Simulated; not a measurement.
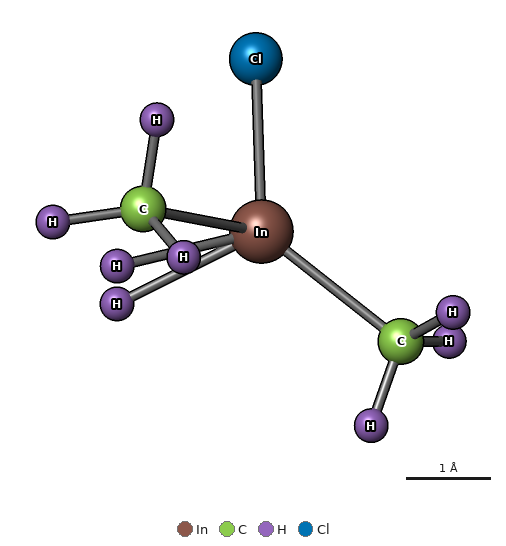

The structure as given in the input (ball-and-stick view, seen at a tilt). Sticks mark near contacts.

# Molecular dynamics, with input and output: C2H8ClIn (part 1 of 3)

C2H8ClIn, computed with RKS BHLYP-D4/def2-SVP.

It belongs to a series of runs on one base structure; here: dynamics from the highest image of the converged band.

## The program's output
```
Engine: dft, aarch64-unknown-linux-gnu
Functional definition: BHLYP
  parameter a = 0.5
  exchange = (1 - a)*b88_x + a*exact_x
  correlation = lyp_c
1302 factors; integrals over basis functions are off by at most 4.0e-4 eV
mean field evaluation 1: about -19883.9664 eV, gradient 5.0e1 eV
mean field evaluation 2: about -19884.5181 eV, gradient 4.6e1 eV
mean field evaluation 4: about -19890.3029 eV, gradient 1.2e0 eV
mean field evaluation 8: about -19890.3553 eV, gradient 5.0e-2 eV
mean field evaluation 16: about -19890.3553 eV, gradient 2.5e-5 eV
mean field -19890.35529836 eV, -730.9570750476 hartree, gradient 2.5e-5 eV, S^2 0.000000; 0 other end points of the search recorded, 0 dependent functions left out
the calculation of the forces begins
reference -19890.35549580 eV, -730.9570823033 hartree; 29, 29 occupied and 83, 83 virtual orbitals, 1302 factors
md step     0: t =     0.00 fs  T =   300.0 K  F+E_penalty+E_count = -19890.66609633 eV  E_kin = 0.387780 eV  conserved = -19890.27831633 eV  (26 SCF iters)
these checks for a lower state are left out or cut short: starts, cluster_reference, orbital_swaps, neighbouring_geometries, increment
1302 factors; integrals over basis functions are off by at most 3.8e-4 eV
mean field -19890.34008643 eV, -730.9565160197 hartree, gradient 1.4e-5 eV, S^2 0.000000; 0 other end points of the search recorded, 0 dependent functions left out
the calculation of the forces begins
reference -19890.34028383 eV, -730.9565232738 hartree; 29, 29 occupied and 83, 83 virtual orbitals, 1302 factors
md step     1: t =     0.50 fs  T =   288.4 K  F+E_penalty+E_count = -19890.65090876 eV  E_kin = 0.372752 eV  conserved = -19890.27815646 eV  (32 SCF iters, 3 dispersion substeps)
[... from here on the SCF iterations and repeated set-up lines of each step are left out, up to the last step ...]
md step     2: t =     1.00 fs  T =   256.5 K  F+E_penalty+E_count = -19890.60900073 eV  E_kin = 0.331603 eV  conserved = -19890.27739778 eV  (32 SCF iters, 3 dispersion substeps)
md step     3: t =     1.50 fs  T =   213.9 K  F+E_penalty+E_count = -19890.55273569 eV  E_kin = 0.276464 eV  conserved = -19890.27627212 eV  (32 SCF iters, 3 dispersion substeps)
md step     4: t =     2.00 fs  T =   173.8 K  F+E_penalty+E_count = -19890.49987637 eV  E_kin = 0.224626 eV  conserved = -19890.27525025 eV  (32 SCF iters, 3 dispersion substeps)
md step     5: t =     2.50 fs  T =   148.2 K  F+E_penalty+E_count = -19890.46632977 eV  E_kin = 0.191514 eV  conserved = -19890.27481539 eV  (32 SCF iters, 3 dispersion substeps)
md step     6: t =     3.00 fs  T =   142.1 K  F+E_penalty+E_count = -19890.45888837 eV  E_kin = 0.183741 eV  conserved = -19890.27514721 eV  (25 SCF iters, 3 dispersion substeps)
md step     7: t =     3.50 fs  T =   152.1 K  F+E_penalty+E_count = -19890.47254268 eV  E_kin = 0.196543 eV  conserved = -19890.27599939 eV  (33 SCF iters, 3 dispersion substeps)
md step     8: t =     4.00 fs  T =   168.0 K  F+E_penalty+E_count = -19890.49410731 eV  E_kin = 0.217211 eV  conserved = -19890.27689645 eV  (33 SCF iters, 3 dispersion substeps)
md step     9: t =     4.50 fs  T =   179.4 K  F+E_penalty+E_count = -19890.50937417 eV  E_kin = 0.231929 eV  conserved = -19890.27744474 eV  (33 SCF iters, 3 dispersion substeps)
md step    10: t =     5.00 fs  T =   179.3 K  F+E_penalty+E_count = -19890.50926173 eV  E_kin = 0.231768 eV  conserved = -19890.27749385 eV  (32 SCF iters, 3 dispersion substeps)
md step    11: t =     5.50 fs  T =   166.6 K  F+E_penalty+E_count = -19890.49241679 eV  E_kin = 0.215314 eV  conserved = -19890.27710293 eV  (33 SCF iters, 3 dispersion substeps)
md step    12: t =     6.00 fs  T =   145.5 K  F+E_penalty+E_count = -19890.46453694 eV  E_kin = 0.188100 eV  conserved = -19890.27643672 eV  (33 SCF iters, 3 dispersion substeps)
md step    13: t =     6.50 fs  T =   123.9 K  F+E_penalty+E_count = -19890.43586798 eV  E_kin = 0.160174 eV  conserved = -19890.27569376 eV  (33 SCF iters, 3 dispersion substeps)
md step    14: t =     7.00 fs  T =   110.6 K  F+E_penalty+E_count = -19890.41801275 eV  E_kin = 0.142935 eV  conserved = -19890.27507765 eV  (32 SCF iters, 3 dispersion substeps)
md step    15: t =     7.50 fs  T =   112.8 K  F+E_penalty+E_count = -19890.42062951 eV  E_kin = 0.145862 eV  conserved = -19890.27476755 eV  (33 SCF iters, 3 dispersion substeps)
md step    16: t =     8.00 fs  T =   134.4 K  F+E_penalty+E_count = -19890.44856775 eV  E_kin = 0.173701 eV  conserved = -19890.27486712 eV  (27 SCF iters, 3 dispersion substeps)
md step    17: t =     8.50 fs  T =   174.0 K  F+E_penalty+E_count = -19890.50024998 eV  E_kin = 0.224894 eV  conserved = -19890.27535568 eV  (32 SCF iters, 3 dispersion substeps)
md step    18: t =     9.00 fs  T =   225.9 K  F+E_penalty+E_count = -19890.56802403 eV  E_kin = 0.291941 eV  conserved = -19890.27608337 eV  (32 SCF iters, 3 dispersion substeps)
md step    19: t =     9.50 fs  T =   281.4 K  F+E_penalty+E_count = -19890.64053832 eV  E_kin = 0.363719 eV  conserved = -19890.27681967 eV  (33 SCF iters, 3 dispersion substeps)
md step    20: t =    10.00 fs  T =   332.0 K  F+E_penalty+E_count = -19890.70640300 eV  E_kin = 0.429081 eV  conserved = -19890.27732166 eV  (32 SCF iters, 3 dispersion substeps)
md step    21: t =    10.50 fs  T =   371.9 K  F+E_penalty+E_count = -19890.75806093 eV  E_kin = 0.480665 eV  conserved = -19890.27739549 eV  (32 SCF iters, 3 dispersion substeps)
md step    22: t =    11.00 fs  T =   400.7 K  F+E_penalty+E_count = -19890.79484795 eV  E_kin = 0.517889 eV  conserved = -19890.27695871 eV  (31 SCF iters, 3 dispersion substeps)
md step    23: t =    11.50 fs  T =   424.0 K  F+E_penalty+E_count = -19890.82421047 eV  E_kin = 0.548089 eV  conserved = -19890.27612109 eV  (31 SCF iters, 3 dispersion substeps)
md step    24: t =    12.00 fs  T =   452.3 K  F+E_penalty+E_count = -19890.85987756 eV  E_kin = 0.584633 eV  conserved = -19890.27524484 eV  (31 SCF iters, 3 dispersion substeps)
md step    25: t =    12.50 fs  T =   496.1 K  F+E_penalty+E_count = -19890.91619279 eV  E_kin = 0.641313 eV  conserved = -19890.27487983 eV  (31 SCF iters, 3 dispersion substeps)
md step    26: t =    13.00 fs  T =   560.4 K  F+E_penalty+E_count = -19890.99981557 eV  E_kin = 0.724332 eV  conserved = -19890.27548402 eV  (31 SCF iters, 3 dispersion substeps)
md step    27: t =    13.50 fs  T =   639.2 K  F+E_penalty+E_count = -19891.10321411 eV  E_kin = 0.826208 eV  conserved = -19890.27700643 eV  (31 SCF iters, 3 dispersion substeps)
md step    28: t =    14.00 fs  T =   717.5 K  F+E_penalty+E_count = -19891.20600761 eV  E_kin = 0.927391 eV  conserved = -19890.27861658 eV  (31 SCF iters, 3 dispersion substeps)
md step    29: t =    14.50 fs  T =   780.2 K  F+E_penalty+E_count = -19891.28752122 eV  E_kin = 1.008493 eV  conserved = -19890.27902865 eV  (31 SCF iters, 3 dispersion substeps)
md step    30: t =    15.00 fs  T =   825.5 K  F+E_penalty+E_count = -19891.34476763 eV  E_kin = 1.066988 eV  conserved = -19890.27777920 eV  (31 SCF iters, 3 dispersion substeps)
md step    31: t =    15.50 fs  T =   867.1 K  F+E_penalty+E_count = -19891.39724531 eV  E_kin = 1.120853 eV  conserved = -19890.27639219 eV  (31 SCF iters, 3 dispersion substeps)
md step    32: t =    16.00 fs  T =   919.0 K  F+E_penalty+E_count = -19891.46462353 eV  E_kin = 1.187851 eV  conserved = -19890.27677245 eV  (31 SCF iters, 3 dispersion substeps)
md step    33: t =    16.50 fs  T =   976.9 K  F+E_penalty+E_count = -19891.54101749 eV  E_kin = 1.262692 eV  conserved = -19890.27832517 eV  (31 SCF iters, 3 dispersion substeps)
md step    34: t =    17.00 fs  T =  1024.3 K  F+E_penalty+E_count = -19891.60305968 eV  E_kin = 1.324012 eV  conserved = -19890.27904739 eV  (26 SCF iters, 3 dispersion substeps)
md step    35: t =    17.50 fs  T =  1052.0 K  F+E_penalty+E_count = -19891.63807913 eV  E_kin = 1.359754 eV  conserved = -19890.27832520 eV  (31 SCF iters, 3 dispersion substeps)
md step    36: t =    18.00 fs  T =  1065.9 K  F+E_penalty+E_count = -19891.65476542 eV  E_kin = 1.377817 eV  conserved = -19890.27694861 eV  (31 SCF iters, 3 dispersion substeps)
md step    37: t =    18.50 fs  T =  1080.9 K  F+E_penalty+E_count = -19891.67299604 eV  E_kin = 1.397154 eV  conserved = -19890.27584174 eV  (31 SCF iters, 3 dispersion substeps)
md step    38: t =    19.00 fs  T =  1109.4 K  F+E_penalty+E_count = -19891.70940862 eV  E_kin = 1.433956 eV  conserved = -19890.27545243 eV  (31 SCF iters, 3 dispersion substeps)
md step    39: t =    19.50 fs  T =  1155.4 K  F+E_penalty+E_count = -19891.76925820 eV  E_kin = 1.493509 eV  conserved = -19890.27574880 eV  (31 SCF iters, 3 dispersion substeps)
md step    40: t =    20.00 fs  T =  1215.1 K  F+E_penalty+E_count = -19891.84713885 eV  E_kin = 1.570587 eV  conserved = -19890.27655144 eV  (31 SCF iters, 3 dispersion substeps)
md step    41: t =    20.50 fs  T =  1278.8 K  F+E_penalty+E_count = -19891.93068514 eV  E_kin = 1.652955 eV  conserved = -19890.27772971 eV  (31 SCF iters, 3 dispersion substeps)
md step    42: t =    21.00 fs  T =  1333.1 K  F+E_penalty+E_count = -19892.00233994 eV  E_kin = 1.723186 eV  conserved = -19890.27915390 eV  (31 SCF iters, 3 dispersion substeps)
md step    43: t =    21.50 fs  T =  1362.0 K  F+E_penalty+E_count = -19892.04083042 eV  E_kin = 1.760565 eV  conserved = -19890.28026524 eV  (31 SCF iters, 3 dispersion substeps)
md step    44: t =    22.00 fs  T =  1354.6 K  F+E_penalty+E_count = -19892.03093565 eV  E_kin = 1.750927 eV  conserved = -19890.28000879 eV  (31 SCF iters, 3 dispersion substeps)
md step    45: t =    22.50 fs  T =  1317.0 K  F+E_penalty+E_count = -19891.97998941 eV  E_kin = 1.702402 eV  conserved = -19890.27758790 eV  (31 SCF iters, 3 dispersion substeps)
md step    46: t =    23.00 fs  T =  1278.8 K  F+E_penalty+E_count = -19891.92726020 eV  E_kin = 1.653031 eV  conserved = -19890.27422954 eV  (31 SCF iters, 3 dispersion substeps)
md step    47: t =    23.50 fs  T =  1276.3 K  F+E_penalty+E_count = -19891.92295426 eV  E_kin = 1.649711 eV  conserved = -19890.27324360 eV  (32 SCF iters, 3 dispersion substeps)
md step    48: t =    24.00 fs  T =  1319.4 K  F+E_penalty+E_count = -19891.98124896 eV  E_kin = 1.705477 eV  conserved = -19890.27577201 eV  (32 SCF iters, 3 dispersion substeps)
md step    49: t =    24.50 fs  T =  1381.6 K  F+E_penalty+E_count = -19892.06488135 eV  E_kin = 1.785892 eV  conserved = -19890.27898940 eV  (31 SCF iters, 3 dispersion substeps)
md step    50: t =    25.00 fs  T =  1426.3 K  F+E_penalty+E_count = -19892.12402322 eV  E_kin = 1.843686 eV  conserved = -19890.28033750 eV  (31 SCF iters, 3 dispersion substeps)
md step    51: t =    25.50 fs  T =  1435.2 K  F+E_penalty+E_count = -19892.13486505 eV  E_kin = 1.855104 eV  conserved = -19890.27976135 eV  (26 SCF iters, 3 dispersion substeps)
md step    52: t =    26.00 fs  T =  1412.2 K  F+E_penalty+E_count = -19892.10373444 eV  E_kin = 1.825437 eV  conserved = -19890.27829718 eV  (31 SCF iters, 3 dispersion substeps)
md step    53: t =    26.50 fs  T =  1373.6 K  F+E_penalty+E_count = -19892.05228194 eV  E_kin = 1.775469 eV  conserved = -19890.27681329 eV  (31 SCF iters, 3 dispersion substeps)
md step    54: t =    27.00 fs  T =  1336.1 K  F+E_penalty+E_count = -19892.00267790 eV  E_kin = 1.727009 eV  conserved = -19890.27566906 eV  (32 SCF iters, 3 dispersion substeps)
md step    55: t =    27.50 fs  T =  1312.7 K  F+E_penalty+E_count = -19891.97182812 eV  E_kin = 1.696806 eV  conserved = -19890.27502248 eV  (26 SCF iters, 3 dispersion substeps)
md step    56: t =    28.00 fs  T =  1311.2 K  F+E_penalty+E_count = -19891.96999767 eV  E_kin = 1.694892 eV  conserved = -19890.27510552 eV  (26 SCF iters, 3 dispersion substeps)
md step    57: t =    28.50 fs  T =  1331.1 K  F+E_penalty+E_count = -19891.99675310 eV  E_kin = 1.720628 eV  conserved = -19890.27612533 eV  (26 SCF iters, 3 dispersion substeps)
md step    58: t =    29.00 fs  T =  1360.7 K  F+E_penalty+E_count = -19892.03667372 eV  E_kin = 1.758873 eV  conserved = -19890.27780059 eV  (25 SCF iters, 3 dispersion substeps)
md step    59: t =    29.50 fs  T =  1381.4 K  F+E_penalty+E_count = -19892.06471821 eV  E_kin = 1.785619 eV  conserved = -19890.27909912 eV  (25 SCF iters, 3 dispersion substeps)
md step    60: t =    30.00 fs  T =  1380.7 K  F+E_penalty+E_count = -19892.06338125 eV  E_kin = 1.784680 eV  conserved = -19890.27870114 eV  (25 SCF iters, 3 dispersion substeps)
md step    61: t =    30.50 fs  T =  1365.1 K  F+E_penalty+E_count = -19892.04117933 eV  E_kin = 1.764578 eV  conserved = -19890.27660172 eV  (26 SCF iters, 3 dispersion substeps)
md step    62: t =    31.00 fs  T =  1357.3 K  F+E_penalty+E_count = -19892.02975949 eV  E_kin = 1.754450 eV  conserved = -19890.27530979 eV  (26 SCF iters, 3 dispersion substeps)
md step    63: t =    31.50 fs  T =  1370.0 K  F+E_penalty+E_count = -19892.04764562 eV  E_kin = 1.770865 eV  conserved = -19890.27678042 eV  (27 SCF iters, 3 dispersion substeps)
md step    64: t =    32.00 fs  T =  1388.7 K  F+E_penalty+E_count = -19892.07409293 eV  E_kin = 1.795013 eV  conserved = -19890.27908003 eV  (26 SCF iters, 3 dispersion substeps)
md step    65: t =    32.50 fs  T =  1389.1 K  F+E_penalty+E_count = -19892.07507469 eV  E_kin = 1.795520 eV  conserved = -19890.27955486 eV  (26 SCF iters, 3 dispersion substeps)
md step    66: t =    33.00 fs  T =  1364.1 K  F+E_penalty+E_count = -19892.04136741 eV  E_kin = 1.763232 eV  conserved = -19890.27813545 eV  (26 SCF iters, 3 dispersion substeps)
md step    67: t =    33.50 fs  T =  1327.7 K  F+E_penalty+E_count = -19891.99240187 eV  E_kin = 1.716167 eV  conserved = -19890.27623476 eV  (25 SCF iters, 3 dispersion substeps)
md step    68: t =    34.00 fs  T =  1300.9 K  F+E_penalty+E_count = -19891.95649587 eV  E_kin = 1.681481 eV  conserved = -19890.27501511 eV  (26 SCF iters, 3 dispersion substeps)
md step    69: t =    34.50 fs  T =  1297.6 K  F+E_penalty+E_count = -19891.95216303 eV  E_kin = 1.677315 eV  conserved = -19890.27484788 eV  (26 SCF iters, 3 dispersion substeps)
md step    70: t =    35.00 fs  T =  1319.8 K  F+E_penalty+E_count = -19891.98156310 eV  E_kin = 1.706028 eV  conserved = -19890.27553469 eV  (26 SCF iters, 3 dispersion substeps)
md step    71: t =    35.50 fs  T =  1359.4 K  F+E_penalty+E_count = -19892.03397044 eV  E_kin = 1.757217 eV  conserved = -19890.27675319 eV  (27 SCF iters, 3 dispersion substeps)
md step    72: t =    36.00 fs  T =  1402.1 K  F+E_penalty+E_count = -19892.09065284 eV  E_kin = 1.812414 eV  conserved = -19890.27823885 eV  (25 SCF iters, 3 dispersion substeps)
md step    73: t =    36.50 fs  T =  1430.4 K  F+E_penalty+E_count = -19892.12848566 eV  E_kin = 1.848876 eV  conserved = -19890.27961004 eV  (26 SCF iters, 3 dispersion substeps)
md step    74: t =    37.00 fs  T =  1428.7 K  F+E_penalty+E_count = -19892.12682753 eV  E_kin = 1.846742 eV  conserved = -19890.28008563 eV  (26 SCF iters, 3 dispersion substeps)
md step    75: t =    37.50 fs  T =  1394.1 K  F+E_penalty+E_count = -19892.08074445 eV  E_kin = 1.802069 eV  conserved = -19890.27867568 eV  (26 SCF iters, 3 dispersion substeps)
md step    76: t =    38.00 fs  T =  1345.4 K  F+E_penalty+E_count = -19892.01464426 eV  E_kin = 1.739103 eV  conserved = -19890.27554173 eV  (25 SCF iters, 3 dispersion substeps)
md step    77: t =    38.50 fs  T =  1317.6 K  F+E_penalty+E_count = -19891.97649828 eV  E_kin = 1.703138 eV  conserved = -19890.27335981 eV  (24 SCF iters, 3 dispersion substeps)
md step    78: t =    39.00 fs  T =  1333.4 K  F+E_penalty+E_count = -19891.99819288 eV  E_kin = 1.723579 eV  conserved = -19890.27461365 eV  (24 SCF iters, 3 dispersion substeps)
md step    79: t =    39.50 fs  T =  1380.2 K  F+E_penalty+E_count = -19892.06171746 eV  E_kin = 1.784016 eV  conserved = -19890.27770173 eV  (26 SCF iters, 3 dispersion substeps)
md step    80: t =    40.00 fs  T =  1424.4 K  F+E_penalty+E_count = -19892.12073828 eV  E_kin = 1.841188 eV  conserved = -19890.27955049 eV  (25 SCF iters, 3 dispersion substeps)
md step    81: t =    40.50 fs  T =  1442.9 K  F+E_penalty+E_count = -19892.14458448 eV  E_kin = 1.865144 eV  conserved = -19890.27944043 eV  (25 SCF iters, 3 dispersion substeps)
md step    82: t =    41.00 fs  T =  1434.0 K  F+E_penalty+E_count = -19892.13197792 eV  E_kin = 1.853648 eV  conserved = -19890.27832991 eV  (25 SCF iters, 3 dispersion substeps)
md step    83: t =    41.50 fs  T =  1409.3 K  F+E_penalty+E_count = -19892.09873949 eV  E_kin = 1.821597 eV  conserved = -19890.27714250 eV  (31 SCF iters, 3 dispersion substeps)
md step    84: t =    42.00 fs  T =  1382.4 K  F+E_penalty+E_count = -19892.06320536 eV  E_kin = 1.786915 eV  conserved = -19890.27629074 eV  (31 SCF iters, 3 dispersion substeps)
md step    85: t =    42.50 fs  T =  1363.9 K  F+E_penalty+E_count = -19892.03883223 eV  E_kin = 1.762939 eV  conserved = -19890.27589314 eV  (32 SCF iters, 3 dispersion substeps)
md step    86: t =    43.00 fs  T =  1358.6 K  F+E_penalty+E_count = -19892.03217758 eV  E_kin = 1.756129 eV  conserved = -19890.27604870 eV  (32 SCF iters, 3 dispersion substeps)
md step    87: t =    43.50 fs  T =  1365.0 K  F+E_penalty+E_count = -19892.04126541 eV  E_kin = 1.764431 eV  conserved = -19890.27683397 eV  (32 SCF iters, 3 dispersion substeps)
md step    88: t =    44.00 fs  T =  1374.2 K  F+E_penalty+E_count = -19892.05428470 eV  E_kin = 1.776233 eV  conserved = -19890.27805186 eV  (31 SCF iters, 3 dispersion substeps)
md step    89: t =    44.50 fs  T =  1372.8 K  F+E_penalty+E_count = -19892.05344524 eV  E_kin = 1.774490 eV  conserved = -19890.27895527 eV  (31 SCF iters, 3 dispersion substeps)
md step    90: t =    45.00 fs  T =  1353.0 K  F+E_penalty+E_count = -19892.02734229 eV  E_kin = 1.748928 eV  conserved = -19890.27841444 eV  (31 SCF iters, 3 dispersion substeps)
md step    91: t =    45.50 fs  T =  1323.4 K  F+E_penalty+E_count = -19891.98685239 eV  E_kin = 1.710575 eV  conserved = -19890.27627768 eV  (26 SCF iters, 3 dispersion substeps)
md step    92: t =    46.00 fs  T =  1307.1 K  F+E_penalty+E_count = -19891.96434970 eV  E_kin = 1.689525 eV  conserved = -19890.27482514 eV  (31 SCF iters, 3 dispersion substeps)
md step    93: t =    46.50 fs  T =  1318.2 K  F+E_penalty+E_count = -19891.98020294 eV  E_kin = 1.703963 eV  conserved = -19890.27624010 eV  (31 SCF iters, 3 dispersion substeps)
md step    94: t =    47.00 fs  T =  1342.1 K  F+E_penalty+E_count = -19892.01362281 eV  E_kin = 1.734774 eV  conserved = -19890.27884892 eV  (30 SCF iters, 3 dispersion substeps)
md step    95: t =    47.50 fs  T =  1350.5 K  F+E_penalty+E_count = -19892.02537881 eV  E_kin = 1.745618 eV  conserved = -19890.27976109 eV  (31 SCF iters, 3 dispersion substeps)
md step    96: t =    48.00 fs  T =  1331.0 K  F+E_penalty+E_count = -19891.99902644 eV  E_kin = 1.720426 eV  conserved = -19890.27860033 eV  (31 SCF iters, 3 dispersion substeps)
md step    97: t =    48.50 fs  T =  1294.0 K  F+E_penalty+E_count = -19891.94935924 eV  E_kin = 1.672688 eV  conserved = -19890.27667103 eV  (31 SCF iters, 3 dispersion substeps)
md step    98: t =    49.00 fs  T =  1260.7 K  F+E_penalty+E_count = -19891.90471031 eV  E_kin = 1.629584 eV  conserved = -19890.27512660 eV  (32 SCF iters, 3 dispersion substeps)
md step    99: t =    49.50 fs  T =  1248.9 K  F+E_penalty+E_count = -19891.88881496 eV  E_kin = 1.614356 eV  conserved = -19890.27445855 eV  (25 SCF iters, 3 dispersion substeps)
md step   100: t =    50.00 fs  T =  1266.7 K  F+E_penalty+E_count = -19891.91211151 eV  E_kin = 1.637393 eV  conserved = -19890.27471820 eV  (26 SCF iters, 3 dispersion substeps)
md step   101: t =    50.50 fs  T =  1311.1 K  F+E_penalty+E_count = -19891.97055053 eV  E_kin = 1.694743 eV  conserved = -19890.27580787 eV  (32 SCF iters, 3 dispersion substeps)
md step   102: t =    51.00 fs  T =  1369.0 K  F+E_penalty+E_count = -19892.04710395 eV  E_kin = 1.769569 eV  conserved = -19890.27753511 eV  (31 SCF iters, 3 dispersion substeps)
md step   103: t =    51.50 fs  T =  1420.1 K  F+E_penalty+E_count = -19892.11504392 eV  E_kin = 1.835626 eV  conserved = -19890.27941763 eV  (31 SCF iters, 3 dispersion substeps)
md step   104: t =    52.00 fs  T =  1443.6 K  F+E_penalty+E_count = -19892.14642665 eV  E_kin = 1.865970 eV  conserved = -19890.28045711 eV  (31 SCF iters, 3 dispersion substeps)
md step   105: t =    52.50 fs  T =  1430.3 K  F+E_penalty+E_count = -19892.12817426 eV  E_kin = 1.848750 eV  conserved = -19890.27942397 eV  (31 SCF iters, 3 dispersion substeps)
md step   106: t =    53.00 fs  T =  1394.7 K  F+E_penalty+E_count = -19892.07919541 eV  E_kin = 1.802802 eV  conserved = -19890.27639367 eV  (31 SCF iters, 3 dispersion substeps)
md step   107: t =    53.50 fs  T =  1370.8 K  F+E_penalty+E_count = -19892.04601291 eV  E_kin = 1.771904 eV  conserved = -19890.27410904 eV  (32 SCF iters, 3 dispersion substeps)
md step   108: t =    54.00 fs  T =  1382.7 K  F+E_penalty+E_count = -19892.06238253 eV  E_kin = 1.787311 eV  conserved = -19890.27507157 eV  (32 SCF iters, 3 dispersion substeps)
```

The BHLYP-D4/def2-SVP dynamics run behind this (12 atoms in its input) took 6.3 min (wall time) on 4 threads of Arm Neoverse V1, with a peak memory of 0.28 GiB. The command was `dft run input.yaml --threads 4 --pin off --max-ram 5120MiB --backend cpu --events-out ev --progress --plain --runs-dir out`. The host was shared, and the program was a development build.
